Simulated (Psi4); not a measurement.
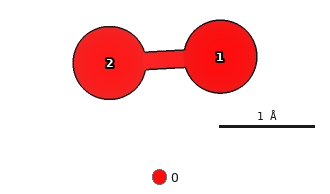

Fig. 1: The structure as given in the input (ball-and-stick view, seen at an oblique angle; atoms are numbered from 1 in the order of the input). Bond lengths as drawn: O–O 1.19 Å.

## O2: single-point calculation

- system: O2, multiplicity 3
- method: HF/aug-cc-pVTZ, UHF (Psi4 1.11)

The geometry comes from this level: PBE0-D4/def2-TZVP.

### Input file (input.in)
```
memory 1600 MB

molecule molecule1 {
  0 3
  O      0.509550    -0.164850     0.262450
  O     -0.509550     0.164850    -0.262450
  symmetry c1
}

set basis aug-cc-pVTZ
set reference uhf
set puream true
set scf_type pk
set maxiter 100

energy('scf')
```

Run on 1 thread of Intel Xeon @ 2.60GHz (Ice Lake), 24 GiB of memory available, shared host.

Command:
```bash
psi4 input.in input.out -n 1
```

### Log
```
Psi4 1.11 release

   => Loading Basis Set <=

    Name: AUG-CC-PVTZ
    Role: ORBITAL
    Keyword: BASIS

         ---------------------------------------------------------
                                   SCF
                              UHF Reference
                        1 Threads,   1525 MiB Core
         ---------------------------------------------------------

  ==> Geometry <==

    Molecular point group: c1
    Full point group: D_inf_h

    Geometry (in Angstrom), charge = 0, multiplicity = 3:

       Center              X                  Y                   Z               Mass
    ------------   -----------------  -----------------  -----------------  -----------------
         O            0.596403158526    -0.000000000000     0.000000000000    15.994914619570
         O           -0.596403158526     0.000000000000    -0.000000000000    15.994914619570

  Running in c1 symmetry.

  Rotational constants: A = ************  B =      1.48151  C =      1.48151 [cm^-1]
  Rotational constants: A = ************  B =  44414.56448  C =  44414.56448 [MHz]
  Nuclear repulsion =   28.392993060744768

  Charge       = 0
  Multiplicity = 3
  Electrons    = 16
  Nalpha       = 9
  Nbeta        = 7

  ==> Algorithm <==

  SCF Algorithm Type is PK.
  DIIS enabled.
  MOM disabled.
  Fractional occupation disabled.
  Guess Type is SAD.
  Energy threshold   = 1.00e-06
  Density threshold  = 1.00e-06
  Integral threshold = 1.00e-12

  ==> Primary Basis <==

  Basis Set: AUG-CC-PVTZ
    Blend: AUG-CC-PVTZ
    Number of shells: 28
    Number of basis functions: 92
    Number of Cartesian functions: 110
    Spherical Harmonics?: true
    Max angular momentum: 3

  ==> Integral Setup <==

  Using in-core PK algorithm.
   Calculation information:
      Number of atoms:                   2
      Number of AO shells:              28
      Number of primitives:             60
      Number of atomic orbitals:       110
      Number of basis functions:        92

      Integral cutoff                 1.00e-12
      Number of threads:                 1

  Performing in-core PK
  Using 18305562 doubles for integral storage.
  We computed 82621 shell quartets total.
  Whereas there are 82621 unique shell quartets.

  ==> DiskJK: Disk-Based J/K Matrices <==

    J tasked:                  Yes
    K tasked:                  Yes
    wK tasked:                  No
    Memory [MiB]:             1144
    Schwarz Cutoff:          1E-12

  Minimum eigenvalue in the overlap matrix is 2.2981838439E-04.
  Reciprocal condition number of the overlap matrix is 4.7959115133E-05.
    Using symmetric orthogonalization.

  ==> Pre-Iterations <==

  SCF Guess: Superposition of Atomic Densities via on-the-fly atomic UHF (no occupation information).

   -------------------------
    Irrep   Nso     Nmo
   -------------------------
     A         92      92
   -------------------------
    Total      92      92
   -------------------------

  ==> Iterations <==

                        Total Energy        Delta E     RMS |[F,P]|

   @UHF iter SAD:  -148.93270974368431   -1.48933e+02   0.00000e+00
   @UHF iter   1:  -149.63614603296224   -7.03436e-01   3.19548e-03 DIIS/ADIIS
   @UHF iter   2:  -149.67402159412083   -3.78756e-02   1.09711e-03 DIIS/ADIIS
   @UHF iter   3:  -149.67888072917236   -4.85914e-03   4.25550e-04 DIIS/ADIIS
   @UHF iter   4:  -149.68023737070709   -1.35664e-03   1.14081e-04 DIIS/ADIIS
   @UHF iter   5:  -149.68034369305411   -1.06322e-04   3.26398e-05 DIIS
   @UHF iter   6:  -149.68035257716778   -8.88411e-06   4.16434e-06 DIIS
   @UHF iter   7:  -149.68035268587508   -1.08707e-07   8.26052e-07 DIIS
  Energy and wave function converged.

  ==> Post-Iterations <==

   @Spin Contamination Metric:   4.675526823E-02
   @S^2 Expected:                2.000000000E+00
   @S^2 Observed:                2.046755268E+00
   @S   Expected:                1.000000000E+00
   @S   Observed:                1.000000000E+00

    Orbital Energies [Eh]
    ---------------------

    Alpha Occupied:

       1A    -20.756089     2A    -20.755383     3A     -1.730878
       4A     -1.203341     5A     -0.850103     6A     -0.850103
       7A     -0.772196     8A     -0.553083     9A     -0.553083

    Alpha Virtual:

      10A      0.098806    11A      0.141814    12A      0.150918
      13A      0.150918    14A      0.199060    15A      0.199060
      16A      0.204988    17A      0.322955    18A      0.496858
      19A      0.571472    20A      0.571472    21A      0.668472
      22A      0.754029    23A      0.754029    24A      0.793287
      25A      0.793287    26A      0.799788    27A      0.799788
      28A      0.853824    29A      0.875598    30A      0.875598
      31A      0.958398    32A      0.990411    33A      1.142456
      34A      1.142456    35A      1.570669    36A      1.840284
      37A      1.840284    38A      1.865127    39A      1.865127
      40A      1.900518    41A      1.900518    42A      2.147396
      43A      2.147396    44A      2.186917    45A      2.196671
      46A      2.196671    47A      2.253176    48A      2.253176
      49A      2.314649    50A      2.314649    51A      2.332840
      52A      2.633660    53A      2.692474    54A      2.692474
      55A      2.837560    56A      2.837560    57A      2.917375
      58A      3.067354    59A      3.067354    60A      3.489173
      61A      4.059574    62A      4.059574    63A      4.436507
      64A      4.941740    65A      4.941740    66A      5.922422
      67A      5.922422    68A      5.992910    69A      6.044543
      70A      6.044543    71A      6.220416    72A      6.274781
      73A      6.274781    74A      6.476923    75A      6.476923
      76A      6.733736    77A      6.830334    78A      6.830334
      79A      6.934880    80A      6.934880    81A      6.998325
      82A      6.998325    83A      7.173999    84A      7.173999
      85A      7.430455    86A      7.430455    87A      7.805378
      88A      7.805378    89A      7.990473    90A      8.306009
      91A     12.723249    92A     14.673581

    Beta Occupied:

       1A    -20.701361     2A    -20.700102     3A     -1.601462
       4A     -0.991095     5A     -0.708915     6A     -0.585169
       7A     -0.585169

    Beta Virtual:

       8A      0.094270     9A      0.094270    10A      0.101275
      11A      0.145422    12A      0.159002    13A      0.159002
      14A      0.201993    15A      0.229704    16A      0.229704
      17A      0.337251    18A      0.554783    19A      0.571536
      20A      0.571536    21A      0.665047    22A      0.764824
      23A      0.764824    24A      0.807904    25A      0.807904
      26A      0.846786    27A      0.846786    28A      0.877053
      29A      0.941913    30A      0.941913    31A      0.982799
      32A      1.010370    33A      1.181420    34A      1.181420
      35A      1.573132    36A      1.868596    37A      1.868596
      38A      1.870896    39A      1.870896    40A      1.949919
      41A      1.949919    42A      2.216762    43A      2.225357
      44A      2.225357    45A      2.237259    46A      2.237259
      47A      2.270234    48A      2.270234    49A      2.338601
      50A      2.338601    51A      2.362230    52A      2.657190
      53A      2.707149    54A      2.707149    55A      2.866802
      56A      2.866802    57A      2.940887    58A      3.135280
      59A      3.135280    60A      3.548353    61A      4.170862
      62A      4.170862    63A      4.469937    64A      5.029353
      65A      5.029353    66A      5.948857    67A      5.948857
      68A      6.017428    69A      6.078468    70A      6.078468
      71A      6.258924    72A      6.336577    73A      6.336577
      74A      6.541257    75A      6.541257    76A      6.772737
      77A      6.954491    78A      6.954491    79A      6.985494
      80A      6.985494    81A      7.112869    82A      7.112869
      83A      7.238374    84A      7.238374    85A      7.491565
      86A      7.491565    87A      7.839941    88A      7.839941
      89A      8.019555    90A      8.333091    91A     12.769930
      92A     14.719373

    Final Occupation by Irrep:
              A
    DOCC [     7 ]
    SOCC [     2 ]
    NA   [     9 ]
    NB   [     7 ]

  @UHF Final Energy:  -149.68035268587508

   => Energetics <=

    Nuclear Repulsion Energy =             28.3929930607447680
    One-Electron Energy =                -262.2490863996212056
    Two-Electron Energy =                  84.1757406530013554
    Total Energy =                       -149.6803526858750786

  UHF NO Occupations:
  HONO-2 :    7  A 1.9907098
  HONO-1 :    8  A 1.0000000
  HONO-0 :    9  A 1.0000000
  LUNO+0 :   10  A 0.0092902
  LUNO+1 :   11  A 0.0092902
  LUNO+2 :   12  A 0.0034476
  LUNO+3 :   13  A 0.0013161

Computation Completed

Properties will be evaluated at   0.000000,   0.000000,   0.000000 [a0]

Properties computed using the SCF density matrix

 Multipole Moments:

 ------------------------------------------------------------------------------------
     Multipole            Electronic (a.u.)      Nuclear  (a.u.)        Total (a.u.)
 ------------------------------------------------------------------------------------

 L = 1.  Multiply by 2.5417464519 to convert [e a0] to [Debye]
 Dipole X            :         -0.0000000            0.0000000           -0.0000000
 Dipole Y            :         -0.0000000            0.0000000           -0.0000000
 Dipole Z            :         -0.0000000            0.0000000           -0.0000000
 Magnitude           :                                                    0.0000000

 ------------------------------------------------------------------------------------

	total time  =          2 seconds =       0.03 minutes

    Psi4 run time: 0:00:02.08
```

### Key numbers

| quantity | value |
| --- | --- |
| outcome | converged |
| total energy | −149.680353 hartree |
| basis functions | 92 |
| ⟨S²⟩ | 2.047 |
| dipole moment | 0.00 D |
| wall time | 3.6 s |
| peak memory | 0.34 GiB |
